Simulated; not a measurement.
# The pair Br···H₂, charge −1: a pair, distance and slip

A grid of calculations on the pair Br···H₂, charge −1, to see where the energy is lowest and how it rises around there.

The runs use an electronic-structure code; RKS wB97X-V/def2-TZVPD.

### 1 Where the work starts

3 atoms, charge -1, spin multiplicity 1.

Atoms are counted from 1 here; the program's logs count them from 0.

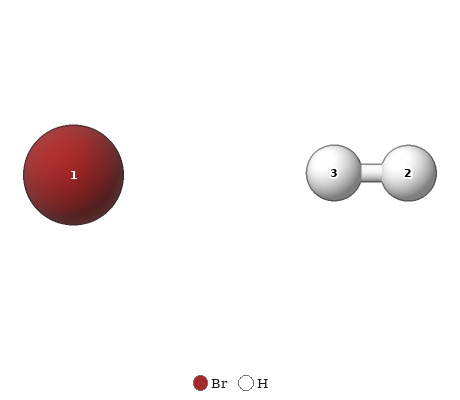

As it starts; bromine red, hydrogen white; atoms are numbered from 1 in the order of the file.

Coordinates:

```xyz
3

Br    0.0046    0.0208   -2.0929
H    -0.0041   -0.0180    1.4375
H    -0.0006   -0.0027    0.6553
```

### 2 Relaxing the molecule

input.yaml

```yaml
crystal:
  periodic: [false, false, false]
  atoms:
    - { symbol: Br, position_ang: [0.004587, 0.0208, -2.092851] }
    - { symbol: H, position_ang: [-0.004054, -0.018037, 1.437546] }
    - { symbol: H, position_ang: [-0.000633, -0.002663, 0.655305] }
total_charge: -1
basis:
  gaussian: { orbitals: def2-TZVPD }
hamiltonian:
  xc: { name: wB97X-V }
output:
  forces: true
relax:
  f_tol: 0.003
  max_steps: 120
```

Started as:

```console
$ dft run input.yaml --threads 1 --pin off --max-ram 2560MiB --backend cpu --events-out ev --progress --plain --runs-dir out
```

The log of the run:

```text
Warning: RAYON_NUM_THREADS=1 ignored (pool sized by the plan → 1); use --threads N
The last accepted step is kept in <dir> (removed where the run ends without a failure and the disk answers)
Engine: dft, aarch64-unknown-linux-gnu
Functional definition: wB97X-V
  parameter omega = 0.3/bohr
  parameter cx = 0.167
  parameter cx1 = 0.603
  parameter cx2 = 1.194
  parameter css0 = 0.556
  parameter css1 = -0.257
  parameter cos0 = 1.219
  parameter cos1 = -1.850
  parameter b = 6.0
  parameter c = 0.01
  exchange = spin_sum(e_x_unif_sr(omega)*poly(b97_u_x, 1 - cx, cx1, cx2)) + cx*exact_x_sr(omega) + exact_x_lr(omega)
  correlation = spin_sum(e_c_pw_same_spin*poly(b97_u_same, css0, css1))
      + integral(e_c_pw_opposite_spin*poly(b97_u_opposite, cos0, cos1)) + vv10(b, c)
558 factors; their error is unknown
169 factors; integrals over basis functions are off by at most 5.0e-5 eV
mean field evaluation 1: about -70073.6332 eV, gradient 1.7e1 eV
mean field evaluation 2: about -70073.7891 eV, gradient 1.3e1 eV
mean field evaluation 4: about -70073.9130 eV, gradient 1.7e-1 eV
mean field evaluation 8: about -70074.1252 eV, gradient 3.7e-2 eV
mean field -70074.12517057 eV, -2575.1766020706 hartree, gradient 3.2e-5 eV, S^2 0.000000; 0 other end points of the search recorded, 0 dependent functions left out
the calculation of the forces begins
reference -70074.12516846 eV, -2575.1766019929 hartree; 19, 19 occupied and 56, 56 virtual orbitals, 558 factors
relax step   1: F+E_penalty+E_count = -70074.12517057 eV  Δ(F+E_penalty+E_count) = +0.000e0 eV  max|allowed force component| = 8.803e-1 eV/Å  Δτ_max = 0.0000 Å  (26 SCF iters, accepted)
these checks for a lower state are left out or cut short: starts, cluster_reference, orbital_swaps, neighbouring_geometries, increment
558 factors; their error is unknown
169 factors; integrals over basis functions are off by at most 5.0e-5 eV
mean field evaluation 16: about -70073.9217 eV, gradient 2.5e0 eV
mean field -70074.13792095 eV, -2575.1770706383 hartree, gradient 6.1e-6 eV, S^2 0.000000; 0 other end points of the search recorded, 0 dependent functions left out
the calculation of the forces begins
reference -70074.13791884 eV, -2575.1770705607 hartree; 19, 19 occupied and 56, 56 virtual orbitals, 558 factors
relax step   2: F+E_penalty+E_count = -70074.13792095 eV  Δ(F+E_penalty+E_count) = -1.275e-2 eV  max|allowed force component| = 5.692e-2 eV/Å  Δτ_max = 0.0162 Å  (31 SCF iters, accepted)
these checks for a lower state are left out or cut short: starts, cluster_reference, orbital_swaps, neighbouring_geometries, increment
558 factors; their error is unknown
169 factors; integrals over basis functions are off by at most 5.0e-5 eV
mean field -70074.13999332 eV, -2575.1771467965 hartree, gradient 4.6e-6 eV, S^2 0.000000; 0 other end points of the search recorded, 0 dependent functions left out
the calculation of the forces begins
reference -70074.13999121 eV, -2575.1771467188 hartree; 19, 19 occupied and 56, 56 virtual orbitals, 558 factors
relax step   3: F+E_penalty+E_count = -70074.13999332 eV  Δ(F+E_penalty+E_count) = -2.072e-3 eV  max|allowed force component| = 3.938e-2 eV/Å  Δτ_max = 0.0286 Å  (32 SCF iters, accepted)
these checks for a lower state are left out or cut short: starts, cluster_reference, orbital_swaps, neighbouring_geometries, increment
558 factors; their error is unknown
169 factors; integrals over basis functions are off by at most 5.0e-5 eV
mean field evaluation 32: about -70073.9300 eV, gradient 1.3e0 eV
mean field -70074.14215390 eV, -2575.1772261964 hartree, gradient 5.2e-6 eV, S^2 0.000000; 0 other end points of the search recorded, 0 dependent functions left out
the calculation of the forces begins
reference -70074.14215179 eV, -2575.1772261187 hartree; 19, 19 occupied and 56, 56 virtual orbitals, 558 factors
relax step   4: F+E_penalty+E_count = -70074.14215390 eV  Δ(F+E_penalty+E_count) = -2.161e-3 eV  max|allowed force component| = 8.512e-3 eV/Å  Δτ_max = 0.0626 Å  (31 SCF iters, accepted)
these checks for a lower state are left out or cut short: starts, cluster_reference, orbital_swaps, neighbouring_geometries, increment
558 factors; their error is unknown
169 factors; integrals over basis functions are off by at most 5.0e-5 eV
mean field -70074.14228734 eV, -2575.1772311000 hartree, gradient 4.7e-6 eV, S^2 0.000000; 0 other end points of the search recorded, 0 dependent functions left out
the calculation of the forces begins
reference -70074.14228522 eV, -2575.1772310223 hartree; 19, 19 occupied and 56, 56 virtual orbitals, 558 factors
relax step   5: F+E_penalty+E_count = -70074.14228734 eV  Δ(F+E_penalty+E_count) = -1.334e-4 eV  max|allowed force component| = 1.254e-2 eV/Å  Δτ_max = 0.0242 Å  (32 SCF iters, accepted)
these checks for a lower state are left out or cut short: starts, cluster_reference, orbital_swaps, neighbouring_geometries, increment
558 factors; their error is unknown
169 factors; integrals over basis functions are off by at most 5.0e-5 eV
mean field -70074.14229090 eV, -2575.1772312308 hartree, gradient 4.7e-6 eV, S^2 0.000000; 0 other end points of the search recorded, 0 dependent functions left out
the calculation of the forces begins
reference -70074.14228878 eV, -2575.1772311531 hartree; 19, 19 occupied and 56, 56 virtual orbitals, 558 factors
relax step   6: F+E_penalty+E_count = -70074.14229090 eV  Δ(F+E_penalty+E_count) = -3.560e-6 eV  max|allowed force component| = 2.422e-4 eV/Å  Δτ_max = 0.0017 Å  (32 SCF iters, accepted)
558 factors; their error is unknown
169 factors; integrals over basis functions are off by at most 5.0e-5 eV
mean field evaluation 64: about -70073.8185 eV, gradient 1.3e1 eV
mean field -70074.14229090 eV, -2575.1772312308 hartree, gradient 4.7e-6 eV, S^2 0.000000; 1 other end points of the search recorded, 0 dependent functions left out
the calculation of the forces begins
reference -70074.14228878 eV, -2575.1772311531 hartree; 19, 19 occupied and 56, 56 virtual orbitals, 558 factors
Total energy: -70074.14228878 eV, -2575.1772311531 hartree
Atom 0 at     0.005041     0.022839    -2.211438 Å, force     0.000005     0.000023     0.000185 eV/Å
Atom 1 at    -0.003466    -0.015394     1.482044 Å, force     0.000022     0.000098     0.000057 eV/Å
Atom 2 at    -0.001675    -0.007345     0.729394 Å, force    -0.000027    -0.000121    -0.000242 eV/Å
Dipole moment:    -0.000143    -0.000642     0.062347 e Å
```

Wall time 24 s (1 thread of Arm Neoverse V2, shared host); peak memory 0.15 GiB.

Energy and force along the way:

| step | energy from step 1 (eV) | largest force component (eV/Å) |
| --- | --- | --- |
| 1 | 0.0000 | 0.8803 |
| 2 | -0.0127 | 0.0569 |
| 3 | -0.0148 | 0.0394 |
| 4 | -0.0170 | 0.0085 |
| 5 | -0.0171 | 0.0125 |
| 6 | -0.0171 | 0.0002 |

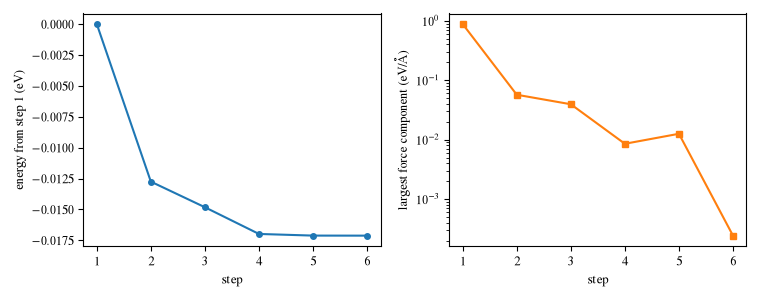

Energy and largest force along the relaxation.

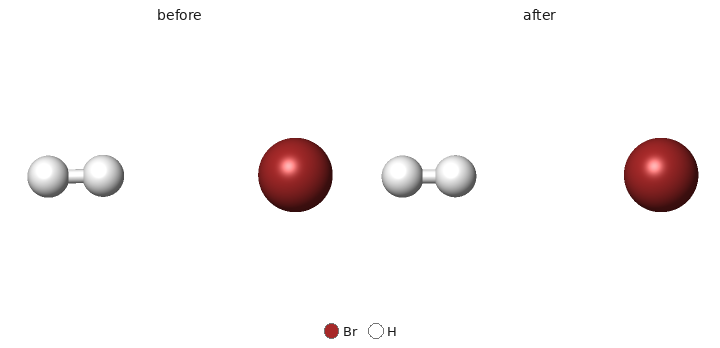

The geometry before (left) and after (right).

The bond:

| bond | before (Å) | after (Å) | change (Å) |
| --- | --- | --- | --- |
| H2–H3 | 0.782 | 0.753 | -0.030 |

### 3 The part H₂ alone

input.yaml

```yaml
crystal:
  periodic: [false, false, false]
  atoms:
    - { symbol: H, position_ang: [-0.003466, -0.015394, 1.482044] }
    - { symbol: H, position_ang: [-0.001675, -0.007345, 0.729394] }
basis:
  gaussian: { orbitals: def2-TZVPD }
hamiltonian:
  xc: { name: wB97X-V }
output:
  forces: true
```

Started as:

```console
$ dft run input.yaml --threads 1 --pin off --max-ram 2560MiB --backend cpu --events-out ev --progress --plain --runs-dir out
```

The log of the run:

```text
Warning: RAYON_NUM_THREADS=1 ignored (pool sized by the plan → 1); use --threads N
[... 14 set-up lines as earlier in the session ...]
      + integral(e_c_pw_opposite_spin*poly(b97_u_opposite, cos0, cos1)) + vv10(b, c)
102 factors; their error is unknown
72 factors; integrals over basis functions are off by at most 1.6e-5 eV
mean field evaluation 1: about -31.8923 eV, gradient 1.8e0 eV
mean field evaluation 2: about -31.9055 eV, gradient 3.8e-1 eV
mean field evaluation 4: about -31.9009 eV, gradient 9.6e-2 eV
mean field evaluation 8: about -31.9010 eV, gradient 2.7e-5 eV
mean field -31.90095664 eV, -1.1723385334 hartree, gradient 2.7e-5 eV, S^2 0.000000; 0 other end points of the search recorded, 0 dependent functions left out
the calculation of the forces begins
reference -31.90095569 eV, -1.1723384983 hartree; 1, 1 occupied and 17, 17 virtual orbitals, 102 factors
Total energy: -31.90095569 eV, -1.1723384983 hartree
Atom 0 at    -0.003466    -0.015394     1.482044 Å, force     0.000696     0.003129    -0.292627 eV/Å
Atom 1 at    -0.001675    -0.007345     0.729394 Å, force    -0.000696    -0.003129     0.292627 eV/Å
Dipole moment:     0.000000     0.000000     0.000000 e Å
```

It took 0.26 s on 1 thread of Arm Neoverse V2, shared host; peak memory 0.066 GiB.

### 4 Reference: Br− by itself

input.yaml

```yaml
crystal:
  periodic: [false, false, false]
  atoms:
    - { symbol: Br, position_ang: [0.005041, 0.022839, -2.211438] }
total_charge: -1
basis:
  gaussian: { orbitals: def2-TZVPD }
hamiltonian:
  xc: { name: wB97X-V }
```

Started as:

```console
$ dft run input.yaml --threads 1 --pin off --max-ram 2560MiB --backend cpu --events-out ev --progress --plain --runs-dir out
```

The log of the run:

```text
Warning: RAYON_NUM_THREADS=1 ignored (pool sized by the plan → 1); use --threads N
[... 14 set-up lines as earlier in the session ...]
      + integral(e_c_pw_opposite_spin*poly(b97_u_opposite, cos0, cos1)) + vv10(b, c)
456 factors; their error is unknown
77 factors; integrals over basis functions are off by at most 8.1e-5 eV
mean field evaluation 1: about -70041.3798 eV, gradient 2.4e1 eV
mean field evaluation 2: about -70041.6267 eV, gradient 2.0e1 eV
mean field evaluation 4: about -70041.9321 eV, gradient 7.4e-2 eV
mean field evaluation 8: about -70042.1493 eV, gradient 6.1e-4 eV
mean field -70042.14933666 eV, -2574.0015118483 hartree, gradient 2.0e-5 eV, S^2 0.000000; 0 other end points of the search recorded, 0 dependent functions left out
reference -70042.14933519 eV, -2574.0015117944 hartree; 18, 18 occupied and 39, 39 virtual orbitals, 456 factors
Total energy: -70042.14933519 eV, -2574.0015117944 hartree
```

Wall time 1.3 s (1 thread of Arm Neoverse V2, shared host); peak memory 0.11 GiB.

### 5 Setting up the map

The axes are (1) separation of H3 and Br1 along their line in the relaxed pair: 13 values from 2.470 to 5.070 Å; (2) sideways slip of Br1: 13 values from −2.20 Å.

Nothing else is relaxed (both partners rigid). Energies count from the ion and the molecule far apart, frozen as in the relaxed pair, each in its own basis (no counterpoise correction). Points are written as (first, second).

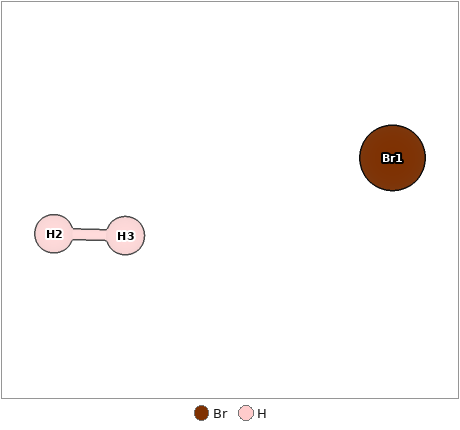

The geometry at (2.844 Å, 1.47 Å).

Below, 2 of the grid's runs; all are launched alike.

### 6 Grid point (2.844 Å, 1.47 Å)

input.yaml

```yaml
crystal:
  periodic: [false, false, false]
  atoms:
    - { symbol: Br, position_ang: [0.323486, 1.453732, -2.099025] }
    - { symbol: H, position_ang: [-0.003466, -0.015394, 1.482044] }
    - { symbol: H, position_ang: [-0.001675, -0.007345, 0.729394] }
total_charge: -1
basis:
  gaussian: { orbitals: def2-TZVPD }
hamiltonian:
  xc: { name: wB97X-V }
output:
  forces: true
```

Started as:

```console
$ dft run input.yaml --threads 1 --pin off --max-ram 2560MiB --backend cpu --events-out ev --progress --plain --runs-dir out
```

The log of the run:

```text
Warning: RAYON_NUM_THREADS=1 ignored (pool sized by the plan → 1); use --threads N
[... 14 set-up lines as earlier in the session ...]
      + integral(e_c_pw_opposite_spin*poly(b97_u_opposite, cos0, cos1)) + vv10(b, c)
558 factors; their error is unknown
149 factors; integrals over basis functions are off by at most 7.7e-5 eV
mean field evaluation 1: about -70073.6535 eV, gradient 1.7e1 eV
mean field evaluation 2: about -70073.8070 eV, gradient 1.3e1 eV
mean field evaluation 4: about -70073.9109 eV, gradient 1.3e-1 eV
mean field evaluation 8: about -70074.1226 eV, gradient 3.4e-2 eV
mean field -70074.12255284 eV, -2575.1765058708 hartree, gradient 3.3e-5 eV, S^2 0.000000; 0 other end points of the search recorded, 0 dependent functions left out
the calculation of the forces begins
reference -70074.12255072 eV, -2575.1765057926 hartree; 19, 19 occupied and 56, 56 virtual orbitals, 558 factors
Total energy: -70074.12255072 eV, -2575.1765057926 hartree
Atom 0 at     0.323486     1.453732    -2.099025 Å, force    -0.005703    -0.025624     0.012215 eV/Å
Atom 1 at    -0.003466    -0.015394     1.482044 Å, force    -0.015891    -0.071403    -0.110177 eV/Å
Atom 2 at    -0.001675    -0.007345     0.729394 Å, force     0.021593     0.097027     0.097963 eV/Å
Dipole moment:    -0.009321    -0.041882     0.089108 e Å
```

Wall time 3.2 s (1 thread of Arm Neoverse V2, shared host); peak memory 0.14 GiB.

Energy on the map's scale: −7.0 kJ/mol.

### 7 Point (3.029 Å, 0.00 Å)

input.yaml: that of step 6 with these lines changed.

```diff
@@ -3,3 +3,3 @@
   atoms:
-    - { symbol: Br, position_ang: [0.323486, 1.453732, -2.099025] }
+    - { symbol: Br, position_ang: [0.005242, 0.023743, -2.299439] }
     - { symbol: H, position_ang: [-0.003466, -0.015394, 1.482044] }
```

Started as:

```console
$ dft run input.yaml --threads 1 --pin off --max-ram 2560MiB --backend cpu --events-out ev --progress --plain --runs-dir out
```

The log of the run:

```text
Warning: RAYON_NUM_THREADS=1 ignored (pool sized by the plan → 1); use --threads N
[... 14 set-up lines as earlier in the session ...]
      + integral(e_c_pw_opposite_spin*poly(b97_u_opposite, cos0, cos1)) + vv10(b, c)
558 factors; their error is unknown
149 factors; integrals over basis functions are off by at most 7.4e-5 eV
mean field evaluation 1: about -70073.6672 eV, gradient 1.7e1 eV
mean field evaluation 2: about -70073.8198 eV, gradient 1.3e1 eV
mean field evaluation 4: about -70073.9303 eV, gradient 1.4e-1 eV
mean field evaluation 8: about -70074.1414 eV, gradient 3.6e-2 eV
mean field -70074.14143394 eV, -2575.1771997382 hartree, gradient 3.6e-5 eV, S^2 0.000000; 0 other end points of the search recorded, 0 dependent functions left out
the calculation of the forces begins
reference -70074.14143182 eV, -2575.1771996605 hartree; 19, 19 occupied and 56, 56 virtual orbitals, 558 factors
Total energy: -70074.14143182 eV, -2575.1771996605 hartree
Atom 0 at     0.005242     0.023743    -2.299439 Å, force    -0.000037    -0.000166     0.018273 eV/Å
Atom 1 at    -0.003466    -0.015394     1.482044 Å, force     0.000101     0.000453    -0.034081 eV/Å
Atom 2 at    -0.001675    -0.007345     0.729394 Å, force    -0.000064    -0.000288     0.015808 eV/Å
Dipole moment:    -0.000167    -0.000751     0.072911 e Å
```

Wall time 3.3 s (1 thread of Arm Neoverse V2, shared host); peak memory 0.14 GiB.

On the map this point reads −8.8 kJ/mol.

### 8 The map

122 points were computed, 47 more follow by symmetry. Energies in kJ/mol, from the ion and the molecule far apart, frozen as in the relaxed pair, each in its own basis (no counterpoise correction):

```
sideways slip of Br1 (Å) ↓, separation of H3 and Br1 along their line in the relaxed pair (Å) →  2.470  2.551  2.682  2.844  3.029  3.234  3.456  3.693  3.944  4.208  4.485  4.772  5.070
                                                                                           2.20   −5.2   −5.2   −5.1   −4.9   −4.6   −4.1   −3.7   −3.2   −2.7   −2.3   −2.0   −1.7   −1.4
                                                                                           1.83   −6.0   −6.1   −6.2   −6.0   −5.6   −5.1   −4.5   −3.8   −3.3   −2.7   −2.3   −1.9   −1.6
                                                                                           1.47   −6.3   −6.7   −7.0   −7.0   −6.6   −6.0   −5.3   −4.5   −3.8   −3.2   −2.6   −2.2   −1.8
                                                                                           1.10   −6.0   −6.8   −7.5   −7.8   −7.5   −6.9   −6.0   −5.1   −4.3   −3.5   −2.9   −2.4   −1.9
                                                                                           0.73   −5.2   −6.5   −7.8   −8.3   −8.2   −7.6   −6.6   −5.6   −4.7   −3.8   −3.1   −2.5   −2.1
                                                                                           0.37   −4.3   −6.0   −7.8   −8.7   −8.6   −8.0   −7.0   −6.0   −4.9   −4.0   −3.3   −2.6   −2.1
                                                                                           0.00   −3.9   −5.8   −7.8   −8.8   −8.8   −8.2   −7.2   −6.1   −5.0   −4.1   −3.3   −2.7   −2.2
                                                                                          −0.37   −4.3   −6.0   −7.8   −8.7   −8.6   −8.0   −7.0   −6.0   −4.9   −4.0   −3.3   −2.6   −2.1
                                                                                          −0.73   −5.2   −6.5   −7.8   −8.3   −8.2   −7.6   −6.6   −5.6   −4.7   −3.8   −3.1   −2.5   −2.1
                                                                                          −1.10   −6.0   −6.8   −7.5   −7.8   −7.5   −6.9   −6.0   −5.1   −4.3   −3.5   −2.9   −2.4   −1.9
                                                                                          −1.47   −6.3   −6.7   −7.0   −7.0   −6.6   −6.0   −5.3   −4.5   −3.8   −3.2   −2.6   −2.2   −1.8
                                                                                          −1.83   −6.0   −6.1   −6.1   −6.0   −5.6   −5.1   −4.5   −3.8   −3.3   −2.7   −2.3   −1.9   −1.6
                                                                                          −2.20   −5.2   −5.2   −5.1   −4.9   −4.5   −4.1   −3.7   −3.2   −2.7   −2.3   −2.0   −1.7   −1.4
```

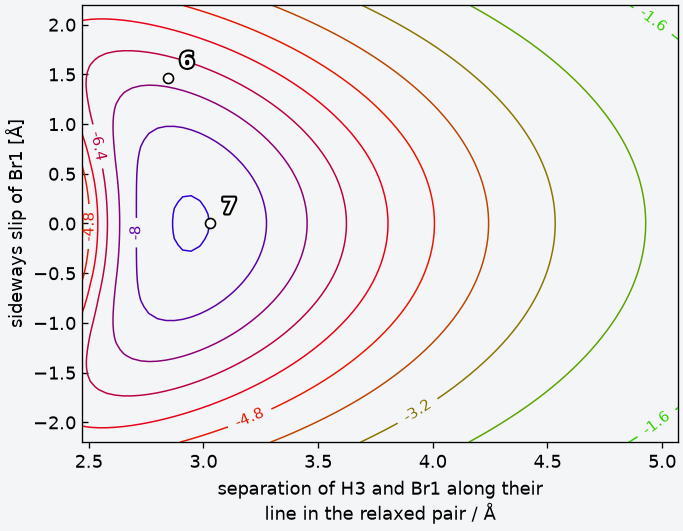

The map; numbers mark the steps of this session that print a point's run. The picture shows contour lines labelled in kJ/mol. Between grid points the surface is interpolated.

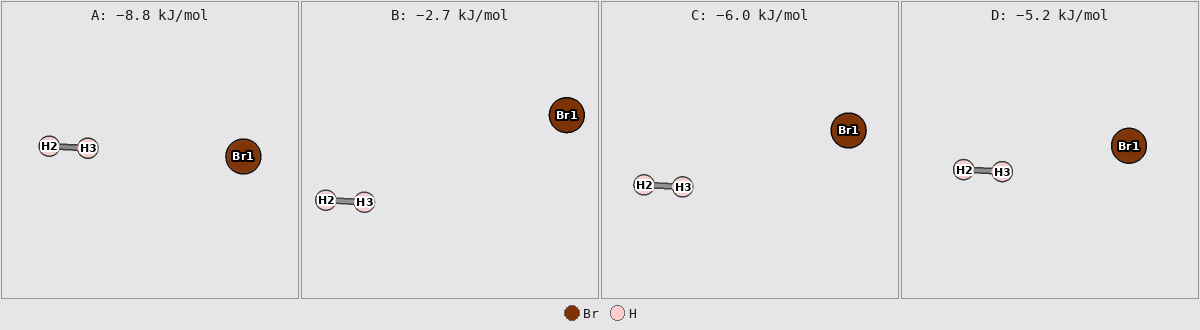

Structures on the grid, at one scale: A at (3.029 Å, 0.00 Å); B at (3.944 Å, 2.20 Å); C at (3.234 Å, 1.47 Å); D at (2.470 Å, 0.73 Å).

The largest force on an atom (eV/Å) at each point:

```csv
"sideways slip of Br1 (Å) ↓, separation of H3 and Br1 along their line in the relaxed pair (Å) →",2.470,2.551,2.682,2.844,3.029,3.234,3.456,3.693,3.944,4.208,4.485,4.772,5.070
2.20,0.20,0.20,0.20,0.20,0.21,0.22,0.23,0.24,0.25,0.25,0.26,0.26,0.27
1.83,0.17,0.17,0.17,0.17,0.19,0.20,0.21,0.23,0.24,0.25,0.25,0.26,0.26
1.47,0.15,0.14,0.14,0.14,0.15,0.18,0.20,0.21,0.23,0.24,0.25,0.25,0.26
1.10,0.16,0.13,0.11,0.11,0.12,0.15,0.18,0.20,0.22,0.23,0.24,0.25,0.26
0.73,0.24,0.18,0.10,0.07,0.08,0.12,0.16,0.19,0.21,0.22,0.24,0.25,0.26
0.37,0.31,0.23,0.13,0.04,0.05,0.10,0.15,0.18,0.20,0.22,0.24,0.25,0.25
0.00,0.34,0.25,0.14,0.05,0.03,0.10,0.14,0.17,0.20,0.22,0.23,0.25,0.25
−0.37,0.31,0.23,0.13,0.04,0.05,0.10,0.15,0.18,0.20,0.22,0.24,0.25,0.25
−0.73,0.24,0.18,0.10,0.07,0.08,0.12,0.16,0.19,0.21,0.22,0.24,0.25,0.26
−1.10,0.16,0.13,0.11,0.11,0.12,0.15,0.18,0.20,0.22,0.23,0.24,0.25,0.26
−1.47,0.15,0.14,0.14,0.14,0.15,0.18,0.20,0.21,0.23,0.24,0.25,0.25,0.26
−1.83,0.17,0.17,0.17,0.17,0.19,0.20,0.21,0.23,0.24,0.25,0.25,0.26,0.26
−2.20,0.20,0.20,0.20,0.20,0.21,0.22,0.23,0.24,0.25,0.25,0.26,0.26,0.27
```

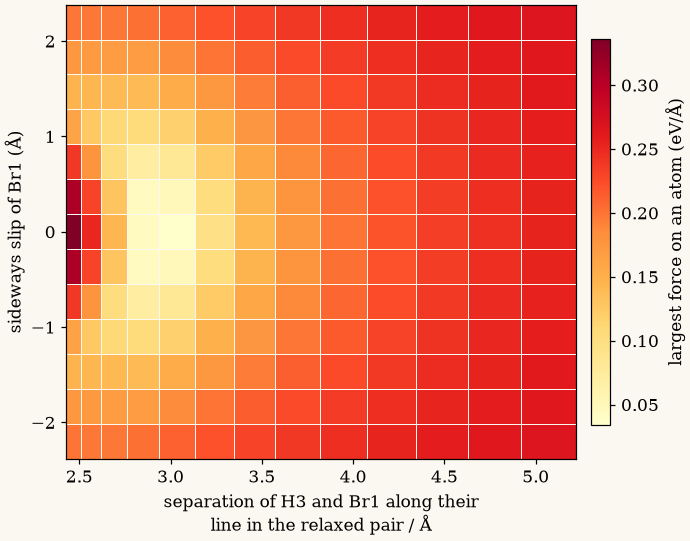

The largest force on an atom over the grid. Drawn: one coloured cell a grid point.

### 9 Outcome

| quantity | value |
| --- | --- |
| lowest point | (3.029 Å, 0.00 Å), −8.8 kJ/mol |
| highest computed point | (5.070 Å, −2.20 Å), 7.4 kJ/mol above the lowest |
| largest force on an atom (eV/Å) | 0.03 at (3.029 Å, 0.00 Å) to 0.34 at (2.470 Å, 0.00 Å); 0.03 at the lowest point |
| time for the whole task | 6.9 min on 1 thread, shared host |

The lowest computed point is at (3.029 Å, 0.00 Å), −8.8 kJ/mol from the ion and the molecule far apart, frozen as in the relaxed pair, each in its own basis (no counterpoise correction). No other kind of well shows on this grid. The highest computed point, (5.070 Å, −2.20 Å), lies 7.4 kJ/mol above the lowest. Round the minimum the two coordinates are nearly uncoupled. Without a counterpoise correction the wells come out somewhat too deep.
